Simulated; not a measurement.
BH$_{4}$OF: several calculations on one system

**1. Relaxation**

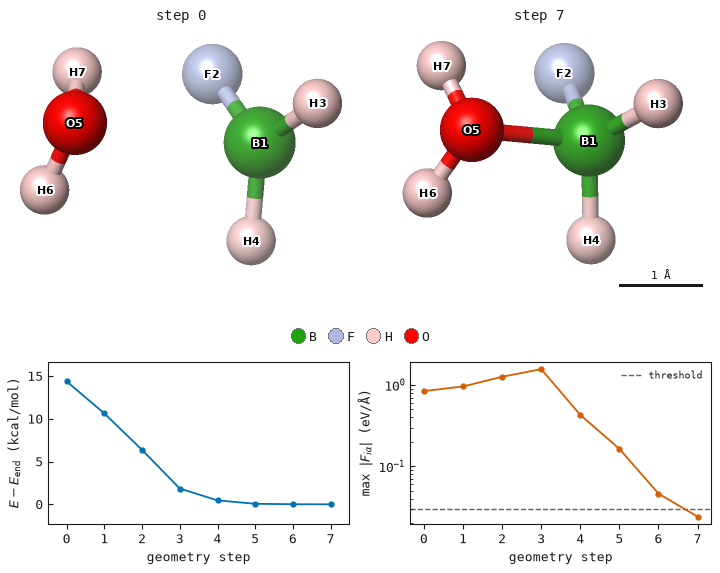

First and last geometry of a relaxation of BH$_{4}$OF, with the history of the run. The picture is a ball-and-stick view, seen at a tilt.

The run was meant to prepare an end point of a later path (reaction) calculation, from a guessed geometry; whether the relaxed structure still is that end point isn't judged here.

Computed with RKS LDA/def2-SVP. (no spin polarisation; force threshold 0.03 eV/Å; at most 50 steps)

> What do the curves and the structures tell?

It converged. Over 7 geometry steps the energy falls by 14.4 kcal/mol. Largest force component: 0.84 eV/Å at the start, 0.024 eV/Å at the end. O5 moves most after the best rigid fit: 0.54 Å. Largest moves by element: O 0.54 Å, B 0.39 Å, H 0.33 Å, F 0.09 Å. Some distances before and after: B1–O5 2.590 → 1.662 Å, B1–F2 1.326 → 1.381 Å, B1–H4 1.221 → 1.235 Å, B1–H3 1.219 → 1.227 Å. New bonds form, among them: B1–O5 (2.59 → 1.66 Å). Among the angles between lasting bonds that change: H3–B1–H4 124.7° → 118.6°, H6–O5–H7 102.7° → 106.2°, F2–B1–H3 117.8° → 114.7°.

**2. Relaxation**

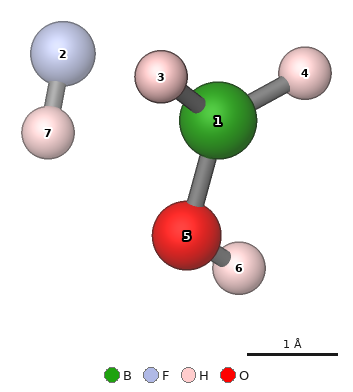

BH4OF, before the relaxation. The picture is a ball-and-stick view, seen at a tilt.

The run was meant to prepare an end point of a later path (reaction) calculation, from a guessed geometry; whether the relaxed structure still is that end point isn't judged here.

Method: RKS LDA/def2-SVP.

Input file:
```yaml
crystal:
  periodic: [false, false, false]
  atoms:
    - { symbol: B, position_ang: [0.031517, -0.42144, -0.378397] }
    - { symbol: F, position_ang: [-0.128699, 0.069619, 2.08255] }
    - { symbol: H, position_ang: [1.073947, 0.201632, -0.448546] }
    - { symbol: H, position_ang: [-1.055043, 0.022654, -0.71544] }
    - { symbol: O, position_ang: [0.154546, -1.746916, -0.014142] }
    - { symbol: H, position_ang: [-0.704351, -2.213407, -0.035434] }
    - { symbol: H, position_ang: [0.269882, -0.765742, 1.95401] }
basis:
  gaussian: { orbitals: def2-SVP }
hamiltonian:
  xc: lda
relax:
  f_tol: 0.03
  max_steps: 50
```

Run as
```bash
dft run input.yaml --threads 1 --pin off --max-ram 2048MiB --backend cpu --events-out ev --progress --plain --runs-dir out
```

> Where does the relaxation end?

H7 moves most after the best rigid fit: 0.42 Å. By element the largest moves are H 0.42 Å, F 0.38 Å, B 0.24 Å, O 0.21 Å. Near-neighbour distances that change, for instance: B1–F2 2.515 → 1.899 Å, F2–H7 0.934 → 0.984 Å, B1–O5 1.380 → 1.409 Å. Bond angles that change, for instance: H4–B1–O5 120.1° → 118.1°. The energy falls by 0.132 eV in 13 accepted moves (14 points after the start). The largest force component goes from 0.93 to 0.0067 eV/Å. The line search rejected the trial step at point 13 of the run, counted from 0.

Step by step:

```json
{"step": "0", "E − E(0), eV": "0.0000", "largest force component, eV/Å": "0.9297", "note": ""}
{"step": "1", "E − E(0), eV": "-0.0814", "largest force component, eV/Å": "0.4061", "note": ""}
{"step": "2", "E − E(0), eV": "-0.0985", "largest force component, eV/Å": "0.6844", "note": ""}
{"step": "3", "E − E(0), eV": "-0.1119", "largest force component, eV/Å": "0.5932", "note": ""}
{"step": "4", "E − E(0), eV": "-0.1187", "largest force component, eV/Å": "0.1980", "note": ""}
{"step": "5", "E − E(0), eV": "-0.1212", "largest force component, eV/Å": "0.0712", "note": ""}
{"step": "6", "E − E(0), eV": "-0.1249", "largest force component, eV/Å": "0.0934", "note": ""}
{"step": "7", "E − E(0), eV": "-0.1295", "largest force component, eV/Å": "0.1264", "note": ""}
{"step": "8", "E − E(0), eV": "-0.1307", "largest force component, eV/Å": "0.0718", "note": ""}
{"step": "9", "E − E(0), eV": "-0.1311", "largest force component, eV/Å": "0.0398", "note": ""}
{"step": "10", "E − E(0), eV": "-0.1313", "largest force component, eV/Å": "0.0638", "note": ""}
{"step": "11", "E − E(0), eV": "-0.1314", "largest force component, eV/Å": "0.0344", "note": ""}
{"step": "12", "E − E(0), eV": "-0.1314", "largest force component, eV/Å": "0.0595", "note": ""}
{"step": "13", "E − E(0), eV": "-0.1314", "largest force component, eV/Å": "0.0257", "note": "rejected"}
{"step": "14", "E − E(0), eV": "-0.1315", "largest force component, eV/Å": "0.0067", "note": ""}
```

Final geometry:

```xyz
7

B     0.0373   -0.3437   -0.1519
F    -0.0668    0.0393    1.7052
H     1.0795    0.2344   -0.3942
H    -1.0453    0.0363   -0.5697
O     0.1766   -1.7039    0.1886
H    -0.6585   -2.1950    0.0704
H     0.1190   -0.9211    1.5962
```

After the run, drawn alike:

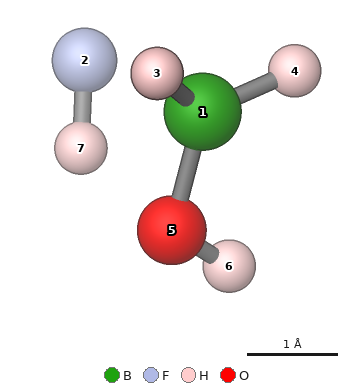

Limits of the set-up: the start holds two separate molecules, 2.2 Å apart at their closest, whose relative position is a soft coordinate and is computed without a dispersion correction.

**3. Path**

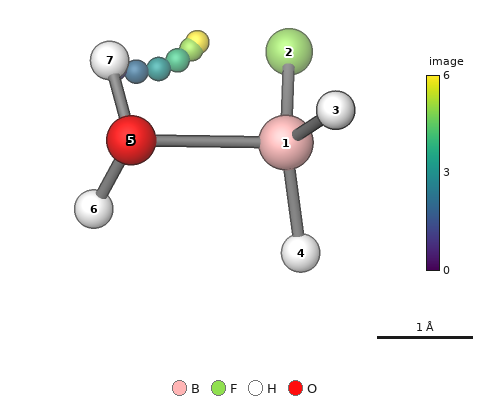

A search for the minimum-energy path of BH$_{4}$OF by the nudged elastic band. Images are numbered from 0 (start) to 6 (end). The start is drawn whole; smaller spheres mark the moving atoms (H) in the later images, joined by lines and coloured by the number of the image. Style: ball-and-stick. Shown face on.

Method: RKS LDA/def2-SVP. Run with 5 movable images; climbing image; force threshold 0.05 eV/Å; iteration limit 60; starting path through a guess of the saddle point.

Q: Describe the path and its energy.

A: Breaking: B1–F2 (1.38 → 1.90 Å), O5–H7 (0.99 → 1.61 Å). Forming: F2–H7 (2.08 → 0.98 Å). No barrier shows: the energy is highest at the end, and the end lies 55.8 kJ/mol above the start. The band converged in 11 iterations. The largest component of the band force went from 5.6 to 0.029 eV/Å.

Cost: 48 s on 1 thread of Arm Neoverse V1, with other jobs on the host, peak memory 0.1 GiB.
